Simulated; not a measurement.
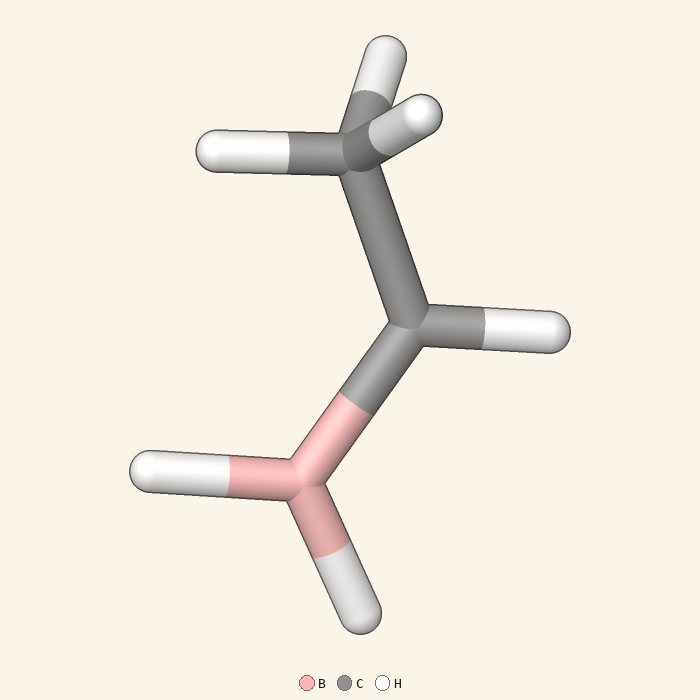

Charge 0, doublet. Computed geometry: PBE0-D4/def2-TZVP optimisation. No frequency run is at hand to confirm it as a minimum. Level of theory: UKS PBE0-D4/def2-TZVP.

What does the calculation give?

The species is C₂H₆B.
- dipole moment: 1.85 D
- ⟨S²⟩ of the determinant: 0.754
- dispersion correction: −8.9 kJ/mol

Timing: the PBE0-D4/def2-TZVP run behind this (9 atoms in its input) took 18 s on 2 threads of Arm Neoverse V1. The host was shared with other jobs. The program was a development build.
